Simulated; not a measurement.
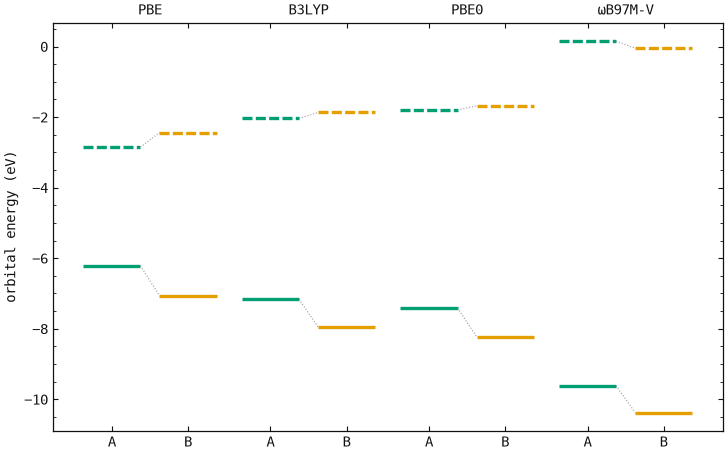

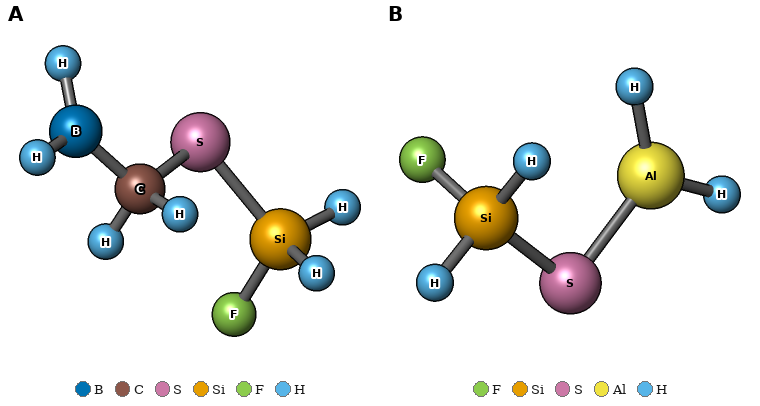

One change: A, CH₆BFSSi (SMILES BCS[SiH2]F), becomes B, AlSiH₄SF (SMILES F[SiH2][S][AlH2]). CH₄B (bound through C) on S is replaced by AlH₂. HOMO (solid) and LUMO (dashed) computed in def2-TZVPP at PBE0-D4/def2-TZVP geometries, both minima by their frequencies, gas phase. Empty levels above zero depend strongly on the basis.

Q: What does the change do to HOMO and LUMO?

A: PBE: the HOMO falls by 0.84 eV, the LUMO rises by 0.42 eV, and the separation goes from 3.36 to 4.62 eV. B3LYP: the HOMO falls by 0.79 eV, the LUMO rises by 0.17 eV, and the separation goes from 5.12 to 6.08 eV. PBE0: the HOMO falls by 0.81 eV, the LUMO rises by 0.12 eV, and the separation goes from 5.62 to 6.54 eV. ωB97M-V: the HOMO falls by 0.76 eV, the LUMO falls by 0.20 eV, and the separation goes from 9.77 to 10.33 eV.

Q: Do the functionals agree on the effect?

A: Not on every direction; the HOMO shift lies between −0.84 and −0.76 eV and the LUMO shift between −0.20 and 0.42 eV, while the separations themselves differ by up to 6.4 eV between functionals.

Known limits of this run: one conformer of each flexible molecule.
